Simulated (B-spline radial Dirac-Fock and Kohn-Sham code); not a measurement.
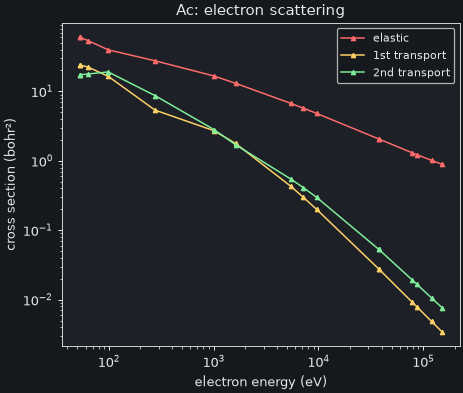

Integrated elastic and transport cross sections for electrons against energy. The figure is for neutral Ac. Level of theory: Dirac partial waves in the static Dirac–Fock field with Furness–McCarthy exchange, no polarisation or absorption; calculated with a radial B-spline solver.

Q: Why does the transport cross section fall faster?

A: It weights each event by 1 − cos θ, and fast electrons are deflected by small angles: at 151 keV it is 260 times smaller than the elastic one.

Q: What are the elastic and first transport cross sections at 63.6 eV?

A: 53.7 and 22.3 bohr².
